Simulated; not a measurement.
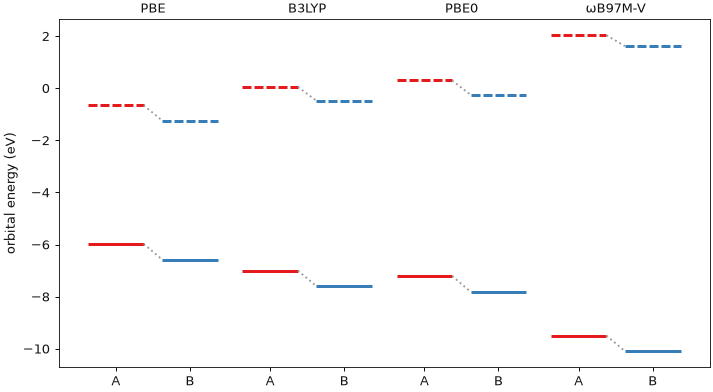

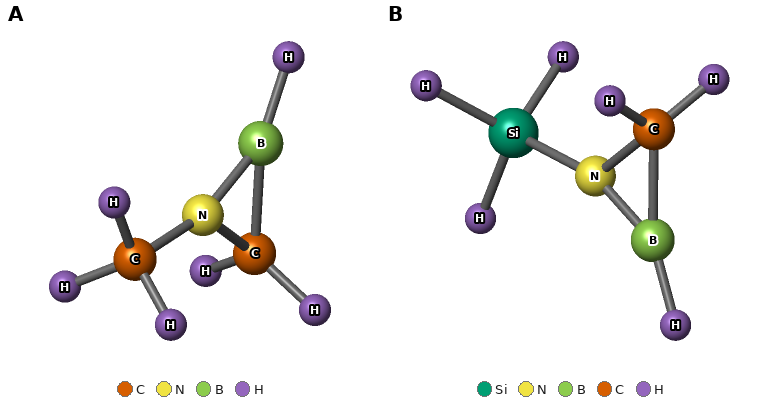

One change: A, C₂H₆BN (SMILES CN1BC1), becomes B, CH₆BNSi (SMILES [SiH3]N1BC1). CH₃ on N is replaced by SiH₃. HOMO (solid) and LUMO (dashed) computed in def2-TZVPP at PBE0-D4/def2-TZVP geometries, both minima by their frequencies, gas phase. Empty levels above zero depend strongly on the basis.

### What does the change do to HOMO and LUMO?

PBE: the HOMO falls by 0.60 eV, the LUMO falls by 0.59 eV, and the separation goes from 5.32 to 5.33 eV. B3LYP: the HOMO falls by 0.60 eV, the LUMO falls by 0.53 eV, and the separation goes from 7.05 to 7.12 eV. PBE0: the HOMO falls by 0.61 eV, the LUMO falls by 0.55 eV, and the separation goes from 7.50 to 7.56 eV. ωB97M-V: the HOMO falls by 0.60 eV, the LUMO falls by 0.42 eV, and the separation goes from 11.53 to 11.71 eV.

### Do the functionals agree on the effect?

They agree on the direction for both levels; the HOMO shift lies between −0.61 and −0.60 eV and the LUMO shift between −0.59 and −0.42 eV, while the separations themselves differ by up to 6.4 eV between functionals.
